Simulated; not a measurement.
# Infrared and Raman lines of PtTeSe

A single layer of PtTeSe with a hexagonal cell, 2.7 Å from its lowest to its highest nuclei, a = 3.841 Å in the plane. The modes were computed with PBEsol by linear response. Each line is drawn with a width of 10 cm⁻¹, chosen for the plot; the lines are those of transverse modes.

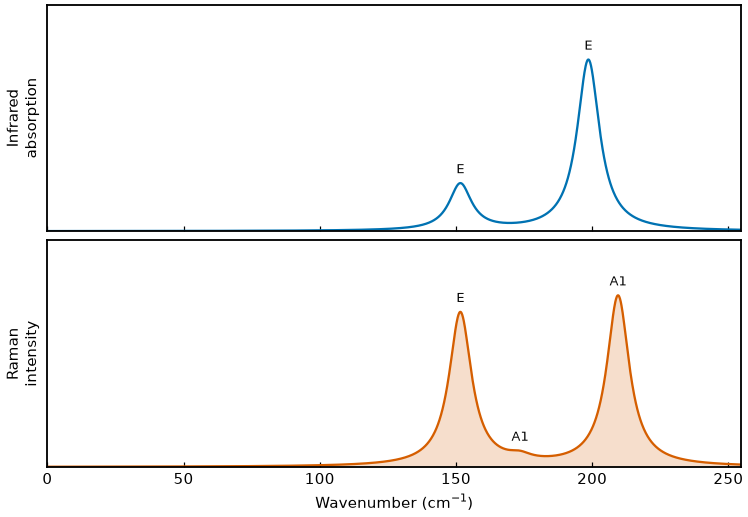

Of the 9 modes at the zone centre three are acoustic. The other 6 lie at four frequencies. In the infrared spectrum the E mode at 198.6 cm⁻¹ stands out. In the Raman spectrum the A1 mode at 209.5 cm⁻¹ is the strongest. The crystal lacks a centre of inversion, which lets a mode appear in both spectra: 152 cm⁻¹.

```
frequency (cm⁻¹)  modes  symmetry  infrared (strongest = 100)  Raman (strongest = 100)
           151.6      2         E                          27                       90
           173.5      1        A1                           0                      3.2
           198.6      2         E                         100                      0.1
           209.5      1        A1                           0                      100
```

The run (DFPT phonons and Raman tensors, PBEsol, TePtSe, 3 atoms, k-mesh 9×9×1, cutoff 420 eV) took 12 min on 8 threads of Arm Neoverse V2, shared host.
